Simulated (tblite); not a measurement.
**C4H3GeS: geometry relaxation**

The run: geometry relaxation of C4H3GeS, multiplicity 2, SMILES C#C[C]([GeH2])=C=S. Method and program: GFN2-xTB geometry optimisation, gas phase (tblite 0.8.0).

It belongs to a series of runs on one base structure; here: H removed from Ge.

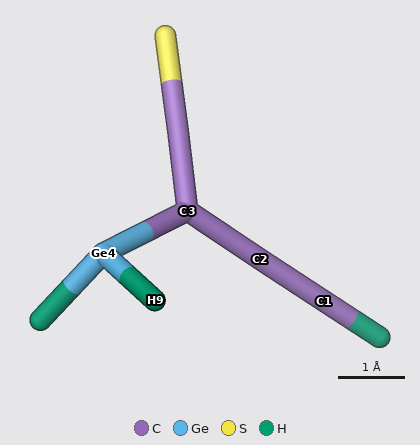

Fig. 1: The structure as given in the input (stick view, seen at a tilt; atoms are numbered from 1 in the order of the input). Sticks mark near contacts. Bond lengths as drawn: C–C 1.22 to 1.42 Å, C–Ge 1.91 Å, C–H 1.06 Å, C–S 1.62 Å and Ge–H 1.54 to 1.57 Å.

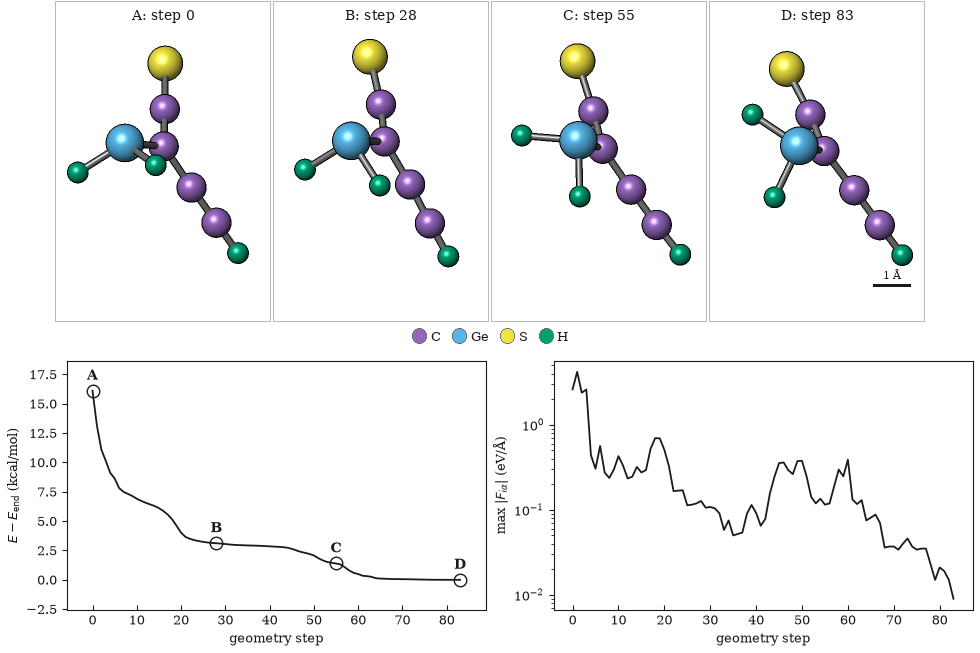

Fig. 2: Frames of the relaxation (ball-and-stick view, seen at a tilt) above the curves, on which the letters mark them (steps are counted from 0).

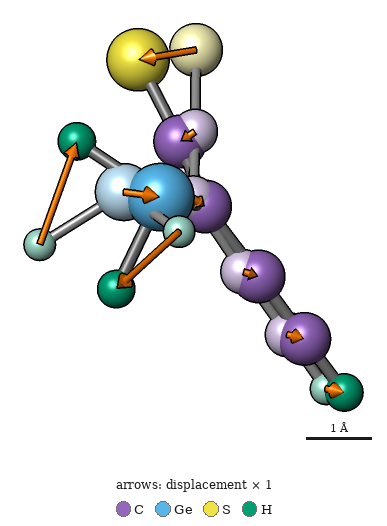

Fig. 3: Start (faint) and end (solid) with the displacements as orange arrows, at true length (ball-and-stick view, seen at a tilt). The two geometries are laid on each other by the best rigid fit. Over 83 geometry steps the energy falls by 16.1 kcal/mol. The largest force component goes from 2.6 to 0.009 eV/Å. H8 moves most after the best rigid fit: 1.70 Å. Largest moves by element: H 1.70 Å, S 0.97 Å, Ge 0.62 Å, C 0.30 Å. Distances before and after: C3–Ge4 1.911 → 2.065 Å, C5–S6 1.618 → 1.564 Å, C2–C3 1.421 → 1.384 Å, Ge4–H8 1.537 → 1.575 Å. Among the angles that change: C2–C3–C5 117.0° → 133.5°, C3–Ge4–H8 113.3° → 98.9°, C3–Ge4–H9 107.0° → 95.2°. (Atoms are counted from 1 in the order of the input.)

The input that produced these results follows, with the program's output.

**Input**
```
{"job": {"kind": "relax", "xc": "GFN2-xTB", "basis": "xTB"}, "charge": 0, "multiplicity": 2}
C      2.289300    -0.218100    -0.107800
C      1.098400     0.060700    -0.083300
C     -0.284900     0.376900    -0.007300
Ge    -1.654900    -0.909400     0.342400
C     -0.621300     1.630300    -0.207300
S     -1.042400     3.168300    -0.482100
H      3.321100    -0.456800    -0.129400
H     -1.955900    -1.818400    -0.860500
H     -1.135900    -1.827500     1.510300
```

The first line tells a small driver script what to run in tblite; the rest is the geometry in Å.

Command:
```bash
OMP_NUM_THREADS=1 python <driver script> task.json out
```

**Output**
```
step      E/eV     max force
  0    -410.22858    2.740
  1    -410.35774    4.324
  2    -410.44600    2.431
  3    -410.48743    2.705
  4    -410.53171    0.589
  5    -410.55257    0.429
  6    -410.58769    0.662
  7    -410.60218    0.339
  8    -410.60952    0.328
  9    -410.61752    0.331
 10    -410.62759    0.502
 11    -410.63553    0.394
 12    -410.64232    0.276
 13    -410.64852    0.252
 14    -410.65406    0.325
 15    -410.66225    0.347
 16    -410.67281    0.374
 17    -410.68609    0.608
 18    -410.70404    0.770
 19    -410.72789    0.733
 20    -410.75295    0.512
 21    -410.76853    0.327
 22    -410.77546    0.211
 23    -410.78051    0.198
 24    -410.78394    0.186
 25    -410.78688    0.134
 26    -410.78921    0.132
 27    -410.79089    0.123
 28    -410.79199    0.146
 29    -410.79332    0.149
 30    -410.79483    0.123
 31    -410.79659    0.130
 32    -410.79795    0.113
 33    -410.79877    0.076
 34    -410.79935    0.088
 35    -410.79993    0.062
 36    -410.80048    0.067
 37    -410.80100    0.067
 38    -410.80159    0.091
 39    -410.80240    0.116
 40    -410.80336    0.108
 41    -410.80431    0.083
 42    -410.80521    0.095
 43    -410.80636    0.170
 44    -410.80847    0.262
 45    -410.81252    0.379
 46    -410.81817    0.419
 47    -410.82366    0.363
 48    -410.82745    0.277
 49    -410.83151    0.434
 50    -410.83711    0.451
 51    -410.84720    0.313
 52    -410.85513    0.208
 53    -410.86118    0.135
 54    -410.86425    0.151
 55    -410.86671    0.146
 56    -410.87021    0.157
 57    -410.88082    0.233
 58    -410.89286    0.346
 59    -410.90147    0.263
 60    -410.90562    0.452
 61    -410.91210    0.171
 62    -410.91360    0.147
 63    -410.91597    0.155
 64    -410.92117    0.090
 65    -410.92245    0.103
 66    -410.92306    0.095
 67    -410.92373    0.077
 68    -410.92423    0.039
 69    -410.92446    0.049
 70    -410.92468    0.038
 71    -410.92487    0.035
 72    -410.92519    0.041
 73    -410.92556    0.051
 74    -410.92597    0.051
 75    -410.92634    0.039
 76    -410.92664    0.045
 77    -410.92683    0.048
 78    -410.92693    0.028
 79    -410.92698    0.015
 80    -410.92702    0.024
 81    -410.92707    0.021
 82    -410.92709    0.016
 83    -410.92711    0.010
```

**Trajectory as extended XYZ (Å, eV, eV/Å), 11 of the 84 frames kept, from step=0 to step=83**
```
9
Properties=species:S:1:pos:R:3:forces:R:3 step=0 energy=-410.22858
C     2.2893   -0.2181   -0.1078   -1.7760   0.3410   0.0740
C     1.0984    0.0607   -0.0833    1.5470  -0.6750   0.2120
C    -0.2849    0.3769   -0.0073    1.5030   1.6550  -0.7010
Ge   -1.6549   -0.9094    0.3424   -1.5930  -0.6130   1.0280
C    -0.6213    1.6303   -0.2073   -0.4680   2.1810  -0.5020
S    -1.0424    3.1683   -0.4821    0.6440  -2.6160   0.5010
H     3.3211   -0.4568   -0.1294   -0.4060   0.1070  -0.0400
H    -1.9559   -1.8184   -0.8605    0.3390  -0.2570  -0.2070
H    -1.1359   -1.8275    1.5103    0.2130  -0.1220  -0.3660
9
Properties=species:S:1:pos:R:3:forces:R:3 step=8 energy=-410.60952
C     2.2711   -0.2368   -0.0956   -0.1110  -0.0590   0.0540
C     1.0910    0.0075   -0.0374   -0.0600  -0.0650   0.0100
C    -0.2285    0.4541   -0.0720   -0.0390   0.0100   0.0200
Ge   -1.8048   -0.8671    0.4375    0.2170  -0.1030  -0.1040
C    -0.5738    1.6895   -0.2415    0.0180   0.0390  -0.0260
S    -1.0791    3.1481   -0.4732   -0.1120  -0.0100  -0.0270
H     3.2957   -0.4603   -0.1366   -0.0470  -0.0740   0.0190
H    -1.8820   -1.8473   -0.8561    0.0800   0.2120   0.2370
H    -1.0760   -1.8816    1.4497    0.0540   0.0500  -0.1840
9
Properties=species:S:1:pos:R:3:forces:R:3 step=17 energy=-410.68609
C     2.1911   -0.3416   -0.0361   -0.0070  -0.0190  -0.0240
C     1.0270   -0.0283   -0.0214    0.2340   0.0830   0.0230
C    -0.2414    0.5138   -0.0648   -0.0100  -0.0250   0.0080
Ge   -1.7010   -0.8063    0.5050   -0.2600  -0.5230  -0.1690
C    -0.5968    1.7317   -0.2777   -0.0810   0.3150  -0.0480
S    -1.2159    3.1446   -0.5181   -0.0600   0.0430  -0.0510
H     3.2044   -0.5931   -0.0934    0.0890  -0.1800   0.0500
H    -1.7742   -1.7210   -0.8112   -0.1050   0.2610   0.0750
H    -0.8797   -1.8937    1.2925    0.2000   0.0440   0.1360
9
Properties=species:S:1:pos:R:3:forces:R:3 step=25 energy=-410.78688
C     2.0885   -0.4906    0.0225    0.1130  -0.0100  -0.0190
C     1.0098    0.0481   -0.0008    0.0090   0.0970   0.0370
C    -0.2390    0.6256   -0.0350   -0.1060  -0.0710   0.0420
Ge   -1.5824   -0.8656    0.5993   -0.0060   0.0860  -0.0900
C    -0.6844    1.7972   -0.3099    0.0130   0.0630   0.0130
S    -1.4247    3.1408   -0.6188   -0.0530   0.0140  -0.0240
H     3.0549   -0.8911    0.0141    0.0810  -0.0890   0.0170
H    -1.7162   -1.4859   -0.8535   -0.0720  -0.0520   0.0630
H    -0.4930   -1.8725    1.1570    0.0220  -0.0370  -0.0390
9
Properties=species:S:1:pos:R:3:forces:R:3 step=33 energy=-410.79877
C     2.1056   -0.4821    0.0208    0.0130  -0.0280   0.0470
C     1.0403    0.0856    0.0290    0.0060   0.0010  -0.0320
C    -0.2188    0.6442   -0.0263   -0.0270  -0.0220   0.0100
Ge   -1.5609   -0.8463    0.5843    0.0120  -0.0340   0.0540
C    -0.6894    1.8086   -0.2964    0.0370   0.0560  -0.0360
S    -1.4635    3.1246   -0.6399   -0.0290  -0.0100   0.0050
H     3.0452   -0.9454    0.0334    0.0580   0.0170  -0.0040
H    -1.7776   -1.5082   -0.8326   -0.0460   0.0120  -0.0180
H    -0.4673   -1.8750    1.1026   -0.0240   0.0080  -0.0270
9
Properties=species:S:1:pos:R:3:forces:R:3 step=42 energy=-410.80521
C     2.1209   -0.4910    0.0654    0.0780   0.0050  -0.0540
C     1.0675    0.0959    0.0179   -0.0360  -0.0030   0.0520
C    -0.1937    0.6501   -0.0276   -0.0170  -0.0420  -0.0530
Ge   -1.5443   -0.8344    0.5954    0.0060  -0.0230   0.0700
C    -0.6694    1.8100   -0.3113   -0.0640  -0.0080  -0.0070
S    -1.5050    3.0903   -0.6464    0.0120   0.0170  -0.0060
H     3.0682   -0.9378    0.0517    0.0570  -0.0140   0.0370
H    -1.8811   -1.4805   -0.8111    0.0010   0.0530   0.0050
H    -0.4494   -1.8966    1.0410   -0.0370   0.0140  -0.0450
9
Properties=species:S:1:pos:R:3:forces:R:3 step=50 energy=-410.83711
C     2.2502   -0.4373    0.1177   -0.3040   0.1950  -0.0370
C     1.1654    0.0921    0.0271    0.3770  -0.2310  -0.0870
C    -0.1211    0.5643   -0.1164   -0.1680   0.0900   0.1900
Ge   -1.5142   -0.7989    0.6726    0.0630  -0.0330   0.0840
C    -0.6546    1.7097   -0.3742    0.0440  -0.0710  -0.0180
S    -1.5722    2.9444   -0.6552    0.0040  -0.0050  -0.0630
H     3.2210   -0.8274    0.1883    0.0050   0.0080   0.0250
H    -2.2767   -1.2369   -0.6438    0.0500   0.0460  -0.0170
H    -0.4841   -2.0041    0.7587   -0.0720   0.0020  -0.0780
9
Properties=species:S:1:pos:R:3:forces:R:3 step=58 energy=-410.89286
C     2.3736   -0.3355    0.1730    0.1780  -0.1490   0.0800
C     1.2470    0.0554    0.0193   -0.1050   0.0990  -0.0400
C    -0.0591    0.4687   -0.1081   -0.2970   0.1180   0.1320
Ge   -1.4025   -0.8576    0.7902    0.0090   0.0180  -0.0670
C    -0.6404    1.5747   -0.4270   -0.0330  -0.0490  -0.0260
S    -1.6310    2.7380   -0.7627    0.0120   0.0050  -0.0480
H     3.3413   -0.6958    0.3287    0.1960  -0.0170  -0.0430
H    -2.5772   -0.8162   -0.2799    0.0960   0.0250   0.0380
H    -0.6382   -2.1257    0.2414   -0.0550  -0.0500  -0.0250
9
Properties=species:S:1:pos:R:3:forces:R:3 step=66 energy=-410.92306
C     2.4474   -0.2727    0.2039    0.0830  -0.0450   0.0080
C     1.3005    0.0678    0.0664   -0.0880   0.0170   0.0310
C    -0.0404    0.4028   -0.0259    0.0050  -0.0100   0.0150
Ge   -1.3381   -0.9734    0.8077   -0.0490   0.0370  -0.0440
C    -0.6486    1.4714   -0.4196   -0.0100   0.0190  -0.0140
S    -1.5920    2.6274   -0.8901   -0.0040  -0.0520   0.0110
H     3.4563   -0.5423    0.3001    0.0070   0.0050  -0.0240
H    -2.6514   -0.5748    0.0269    0.0300   0.0020   0.0170
H    -0.9202   -2.2001   -0.0945    0.0250   0.0270   0.0000
9
Properties=species:S:1:pos:R:3:forces:R:3 step=75 energy=-410.92634
C     2.4350   -0.3048    0.2062    0.0060   0.0150   0.0050
C     1.2980    0.0804    0.0968    0.0140  -0.0230   0.0000
C    -0.0373    0.4299    0.0018    0.0080  -0.0340   0.0130
Ge   -1.3444   -0.9553    0.8100   -0.0200   0.0100  -0.0320
C    -0.6551    1.4827   -0.4141    0.0110   0.0010   0.0090
S    -1.6273    2.6070   -0.9002   -0.0270   0.0110  -0.0090
H     3.4424   -0.5881    0.2817   -0.0110   0.0030  -0.0070
H    -2.6339   -0.5871   -0.0178    0.0020   0.0210   0.0090
H    -0.8637   -2.1587   -0.0896    0.0170  -0.0040   0.0120
9
Properties=species:S:1:pos:R:3:forces:R:3 step=83 energy=-410.92711
C     2.4462   -0.2928    0.2056    0.0060  -0.0020   0.0030
C     1.3011    0.0688    0.1028    0.0010   0.0070  -0.0020
C    -0.0351    0.4161    0.0093    0.0030  -0.0050   0.0010
Ge   -1.3556   -0.9565    0.8073    0.0000   0.0050   0.0030
C    -0.6513    1.4690   -0.4109   -0.0020   0.0020  -0.0010
S    -1.6265    2.5878   -0.9049   -0.0060   0.0010   0.0020
H     3.4555   -0.5696    0.2737   -0.0010  -0.0010  -0.0010
H    -2.6413   -0.5602   -0.0107    0.0030   0.0030  -0.0050
H    -0.8794   -2.1568   -0.0975   -0.0040  -0.0090   0.0000
```

**Results in brief**

```csv
quantity,value
outcome,converged
total energy,−410.9271 eV
hardware,"1 CPU thread, shared host"
peak memory,0.17 GiB
```

The GFN2-xTB geometry optimisation behind this (9 atoms in its input) needed 0.45 s (wall time) on one thread of Arm Neoverse V1. The machine was shared with other jobs.
